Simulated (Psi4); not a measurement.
## Single-point calculation, with input and output: C2H5B (charge −1)

C2H5B, charge −1, multiplicity 2, SMILES [BH2-]C=C, computed with RPBE/cc-pVDZ-F12, UKS (Psi4 1.11).

The geometry comes from this level: GFN2-xTB.

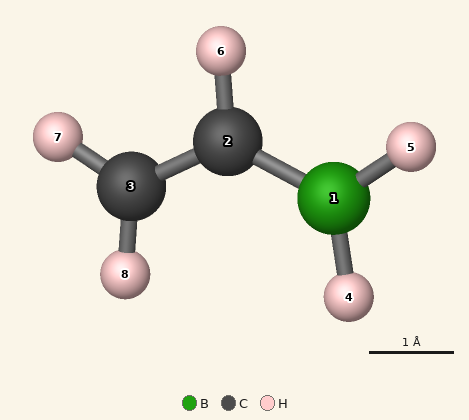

Figure 1. The input geometry (ball-and-stick view, seen at a tilt; atoms are numbered from 1 in the order of the input).

### Results in brief

- outcome: converged
- total energy: −104.080047 hartree
- basis functions: 135
- ⟨S²⟩: 0.758
- hardware: 1 thread of Intel Xeon @ 2.50GHz (Skylake/Cascade Lake), 192 GiB of memory available, shared host
- wall time: 2.1 min
- peak memory: 0.95 GiB

### Remarks

Settings chosen away from the usual ones: diis set to false; soscf set to true. The record of the run, not the program, notes: unbound anion.

### The input (job.dat)
```
memory 1600 mb

molecule system {
  -1 2
  B
  C 1 1.487853
  C 2 1.391782 1 128.93945
  H 1 1.206748 2 122.98677 3 -0.02007
  H 1 1.212645 4 115.9743 2 -179.95352
  H 2 1.102454 3 112.72067 1 -179.91908
  H 3 1.088189 2 123.14615 6 0.39232
  H 3 1.082827 7 115.35355 2 -179.52995
  units angstrom
  no_reorient
  no_com
}

set basis cc-pVDZ-F12
set reference uks
set scf_type pk
set diis false
set soscf true
set maxiter 100

energy("rpbe")
```

Launched with:
```bash
psi4 -n 1 job.dat job.out
```

### Log
```
Psi4 1.11 release

   => Loading Basis Set <=

    Name: CC-PVDZ-F12
    Role: ORBITAL
    Keyword: BASIS

         ---------------------------------------------------------
                                   SCF
                              UKS Reference
                        1 Threads,   1525 MiB Core
         ---------------------------------------------------------

  ==> Geometry <==

    Molecular point group: c1
    Full point group: C1

    Geometry (in Angstrom), charge = -1, multiplicity = 2:

       Center              X                  Y                   Z               Mass
    ------------   -----------------  -----------------  -----------------  -----------------
         B            0.000186706903     0.376674756520    -1.309108427358    11.009305360000
         C            0.000186706903     0.376674756520     0.178744572642    12.000000000000
         C            0.000186706903    -0.705868023696     1.053477825997    12.000000000000
         H            0.000541273508    -0.635540946758    -1.966116783335     1.007825032230
         H           -0.001061613494     1.415689228813    -1.934372582805     1.007825032230
         H            0.001622898260     1.346995873124     0.702079733072     1.007825032230
         H           -0.004765150709    -0.596034729121     2.136098454948     1.007825032230
         H           -0.002823135518    -1.726191115364     0.690922945478     1.007825032230

  Running in c1 symmetry.

  Rotational constants: A =      1.80714  B =      0.31602  C =      0.26898 [cm^-1]
  Rotational constants: A =  54176.55749  B =   9473.97088  C =   8063.83965 [MHz]
  Nuclear repulsion =   57.311991323516210

  Charge       = -1
  Multiplicity = 2
  Electrons    = 23
  Nalpha       = 12
  Nbeta        = 11

  ==> Algorithm <==

  SCF Algorithm Type is PK.
  DIIS disabled.
  MOM disabled.
  Fractional occupation disabled.
  Guess Type is SAD.
  Energy threshold   = 1.00e-06
  Density threshold  = 1.00e-06
  Integral threshold = 1.00e-12

  ==> Primary Basis <==

  Basis Set: CC-PVDZ-F12
    Blend: CC-PVDZ-F12
    Number of shells: 61
    Number of basis functions: 135
    Number of Cartesian functions: 141
    Spherical Harmonics?: true
    Max angular momentum: 2

  ==> DFT Potential <==

   => LibXC <=

    Version 7.1.2

   => Composite Functional: RPBE <=

    RPBE GGA Exchange-Correlation Functional

    Deriv               =              1
    GGA                 =           TRUE
    Meta                =          FALSE

    Exchange Hybrid     =          FALSE
    MP2 Hybrid          =          FALSE

   => Exchange Functionals <=

    1.0000    XC_GGA_X_RPBE

   => Correlation Functionals <=

    1.0000     XC_GGA_C_PBE

   => LibXC Density Thresholds  <==

    XC_GGA_C_PBE:  1.00E-12
    XC_GGA_X_RPBE:  1.00E-15

   => Molecular Quadrature <=

    Radial Scheme          =       TREUTLER
    Pruning Scheme         =           NONE
    Nuclear Scheme         =       TREUTLER

    Blocking Scheme        =         OCTREE
    BS radius alpha        =              1
    Pruning alpha          =              1
    Radial Points          =             75
    Spherical Points       =            302
    Total Points           =         174659
    Total Blocks           =           1361
    Max Points             =            256
    Max Functions          =            135
    Weights Tolerance      =       1.00E-15

  ==> Integral Setup <==

  Using in-core PK algorithm.
   Calculation information:
      Number of atoms:                   8
      Number of AO shells:              61
      Number of primitives:            116
      Number of atomic orbitals:       141
      Number of basis functions:       135

      Integral cutoff                 1.00e-12
      Number of threads:                 1

  Performing in-core PK
  Using 84281580 doubles for integral storage.
  We computed 1743542 shell quartets total.
  Whereas there are 1788886 unique shell quartets.

  ==> DiskJK: Disk-Based J/K Matrices <==

    J tasked:                  Yes
    K tasked:                   No
    wK tasked:                  No
    Memory [MiB]:             1029
    Schwarz Cutoff:          1E-12

  Cached 16.7% of DFT collocation blocks in 0.096 [GiB].

  Minimum eigenvalue in the overlap matrix is 2.6723537395E-04.
  Reciprocal condition number of the overlap matrix is 2.9473830256E-05.
    Using symmetric orthogonalization.

  ==> Pre-Iterations <==

  SCF Guess: Superposition of Atomic Densities via on-the-fly atomic UHF (no occupation information).

   -------------------------
    Irrep   Nso     Nmo
   -------------------------
     A        135     135
   -------------------------
    Total     135     135
   -------------------------

  ==> Iterations <==

                        Total Energy        Delta E     RMS |[F,P]|

   @UKS iter SAD:  -103.27148329512058   -1.03271e+02   0.00000e+00
   @UKS iter   1:  -103.36403822503378   -9.25549e-02   7.99564e-03 ADIIS
   @UKS iter   2:   -94.71371597783337    8.65032e+00   1.82822e-02 ADIIS
   @UKS iter   3:  -103.42570135480369   -8.71199e+00   7.13206e-03 ADIIS
   @UKS iter   4:  -104.06305464506586   -6.37353e-01   9.95298e-04 SOKS, nmicro=5
   @UKS iter   5:  -104.07939426464790   -1.63396e-02   1.46160e-04 SOKS, nmicro=5
   @UKS iter   6:  -104.08004254804914   -6.48283e-04   1.68062e-05 SOKS, nmicro=5
   @UKS iter   7:  -104.08004684449924   -4.29645e-06   7.69794e-07 SOKS, nmicro=5
   @UKS iter   8:  -104.08004685592974   -1.14305e-08   7.92801e-08 SOKS, nmicro=conv
  Energy and wave function converged.

  ==> Post-Iterations <==

   Electrons on quadrature grid:
      Nalpha   =   11.9999823696 ; deviation = -1.763e-05
      Nbeta    =   11.0000043655 ; deviation = 4.366e-06
      Ntotal   =   22.9999867351 ; deviation = -1.326e-05

   @Spin Contamination Metric:   7.795801887E-03
   @S^2 Expected:                7.500000000E-01
   @S^2 Observed:                7.577958019E-01
   @S   Expected:                5.000000000E-01
   @S   Observed:                5.000000000E-01

    Orbital Energies [Eh]
    ---------------------

    Alpha Occupied:

       1A     -9.700045     2A     -9.682619     3A     -6.261315
       4A     -0.478379     5A     -0.329602     6A     -0.229881
       7A     -0.191539     8A     -0.143892     9A     -0.080870
      10A     -0.061549    11A     -0.055186    12A      0.076608

    Alpha Virtual:

      13A      0.106075    14A      0.114286    15A      0.116226
      16A      0.116430    17A      0.140257    18A      0.158506
      19A      0.175656    20A      0.189209    21A      0.201099
      22A      0.213566    23A      0.225594    24A      0.251520
      25A      0.264681    26A      0.293935    27A      0.312000
      28A      0.318726    29A      0.331823    30A      0.342017
      31A      0.373744    32A      0.415871    33A      0.424626
      34A      0.446447    35A      0.507651    36A      0.534239
      37A      0.560127    38A      0.567384    39A      0.569469
      40A      0.596482    41A      0.606048    42A      0.616541
      43A      0.631132    44A      0.631927    45A      0.645308
      46A      0.679960    47A      0.701086    48A      0.711430
      49A      0.732625    50A      0.751055    51A      0.752345
      52A      0.792495    53A      0.832737    54A      0.849140
      55A      0.906465    56A      0.917108    57A      0.923561
      58A      0.955164    59A      0.966950    60A      0.986908
      61A      1.021945    62A      1.077512    63A      1.116412
      64A      1.129905    65A      1.161176    66A      1.205032
      67A      1.240229    68A      1.300384    69A      1.308823
      70A      1.327578    71A      1.359786    72A      1.369678
      73A      1.377493    74A      1.408142    75A      1.461647
      76A      1.474825    77A      1.496613    78A      1.548098
      79A      1.610824    80A      1.687508    81A      1.880959
      82A      2.024858    83A      2.104089    84A      2.214039
      85A      2.382626    86A      2.385767    87A      2.446642
      88A      2.498092    89A      2.543176    90A      2.570800
      91A      2.618475    92A      2.656676    93A      2.715445
      94A      2.715886    95A      2.777799    96A      2.821413
      97A      2.855472    98A      2.899514    99A      2.925352
     100A      2.929536   101A      2.938626   102A      3.004495
     103A      3.004799   104A      3.046049   105A      3.104478
     106A      3.106422   107A      3.142302   108A      3.174616
     109A      3.203772   110A      3.260410   111A      3.274956
     112A      3.305996   113A      3.346076   114A      3.351451
     115A      3.412542   116A      3.455863   117A      3.523902
     118A      3.672649   119A      3.750727   120A      3.833450
     121A      3.936262   122A      4.198230   123A      4.279884
     124A      5.658777   125A      6.120703   126A      6.197687
     127A      6.827345   128A      7.047310   129A      8.441196
     130A      8.736873   131A      8.804437   132A      9.078284
     133A      9.312344   134A      9.438240   135A      9.792040

    Beta Occupied:

       1A     -9.695004     2A     -9.683182     3A     -6.257348
       4A     -0.470935     5A     -0.320232     6A     -0.222724
       7A     -0.185544     8A     -0.139948     9A     -0.077527
      10A     -0.058980    11A     -0.036115

    Beta Virtual:

      12A      0.112249    13A      0.112564    14A      0.122301
      15A      0.125869    16A      0.131199    17A      0.146936
      18A      0.163473    19A      0.192547    20A      0.194981
      21A      0.210667    22A      0.217802    23A      0.243518
      24A      0.256003    25A      0.270738    26A      0.297925
      27A      0.319310    28A      0.323515    29A      0.337435
      30A      0.345885    31A      0.376612    32A      0.420272
      33A      0.449808    34A      0.451213    35A      0.510663
      36A      0.545996    37A      0.571011    38A      0.575307
      39A      0.590196    40A      0.604440    41A      0.619701
      42A      0.631266    43A      0.635133    44A      0.637435
      45A      0.651518    46A      0.683837    47A      0.709766
      48A      0.720386    49A      0.736533    50A      0.754875
      51A      0.765275    52A      0.801923    53A      0.839376
      54A      0.850434    55A      0.910915    56A      0.929062
      57A      0.929963    58A      0.968917    59A      0.972182
      60A      0.999757    61A      1.031154    62A      1.094799
      63A      1.122426    64A      1.148846    65A      1.166040
      66A      1.207540    67A      1.248905    68A      1.307036
      69A      1.312859    70A      1.336528    71A      1.363481
      72A      1.382435    73A      1.395530    74A      1.418699
      75A      1.487004    76A      1.509399    77A      1.509508
      78A      1.558931    79A      1.625638    80A      1.694543
      81A      1.887275    82A      2.037180    83A      2.127692
      84A      2.232832    85A      2.406490    86A      2.413884
      87A      2.468255    88A      2.504706    89A      2.548679
      90A      2.574671    91A      2.621853    92A      2.673488
      93A      2.724098    94A      2.732388    95A      2.785055
      96A      2.825587    97A      2.858038    98A      2.909869
      99A      2.928804   100A      2.935344   101A      2.943661
     102A      3.005395   103A      3.007793   104A      3.051494
     105A      3.105219   106A      3.118344   107A      3.143301
     108A      3.178423   109A      3.214032   110A      3.269403
     111A      3.275787   112A      3.321689   113A      3.348778
     114A      3.365061   115A      3.420103   116A      3.462114
     117A      3.528475   118A      3.677518   119A      3.754563
     120A      3.842206   121A      3.940067   122A      4.202549
     123A      4.283551   124A      5.690231   125A      6.126980
     126A      6.203749   127A      6.836344   128A      7.056186
     129A      8.448334   130A      8.758511   131A      8.811077
     132A      9.080717   133A      9.317601   134A      9.439315
     135A      9.794642

    Final Occupation by Irrep:
              A
    DOCC [    11 ]
    SOCC [     1 ]
    NA   [    12 ]
    NB   [    11 ]

  @UKS Final Energy:  -104.08004685592974

   => Energetics <=

    Nuclear Repulsion Energy =             57.3119913235162102
    One-Electron Energy =                -256.2192104882315107
    Two-Electron Energy =                 111.7550233124105148
    DFT Exchange-Correlation Energy =     -16.9278510036249621
    Empirical Dispersion Energy =           0.0000000000000000
    VV10 Nonlocal Energy =                  0.0000000000000000
    Total Energy =                       -104.0800468559297371

  UHF NO Occupations:
  HONO-2 :   10  A 1.9994223
  HONO-1 :   11  A 1.9971482
  HONO-0 :   12  A 1.0000000
  LUNO+0 :   13  A 0.0028518
  LUNO+1 :   14  A 0.0005777
  LUNO+2 :   15  A 0.0002223
  LUNO+3 :   16  A 0.0001004

Computation Completed

Properties will be evaluated at   0.000000,   0.000000,   0.000000 [a0]

Properties computed using the SCF density matrix

 Multipole Moments:

 ------------------------------------------------------------------------------------
     Multipole            Electronic (a.u.)      Nuclear  (a.u.)        Total (a.u.)
 ------------------------------------------------------------------------------------

 L = 1.  Multiply by 2.5417464519 to convert [e a0] to [Debye]
 Dipole X            :          0.0029589           -0.0062582           -0.0032993
 Dipole Y            :          0.2509850           -0.5421010           -0.2911160
 Dipole Z            :          0.3928802            0.9002731            1.2931533
 Magnitude           :                                                    1.3255206

 ------------------------------------------------------------------------------------

	total time  =        124 seconds =       2.07 minutes

    Psi4 run time: 0:02:04.29
```
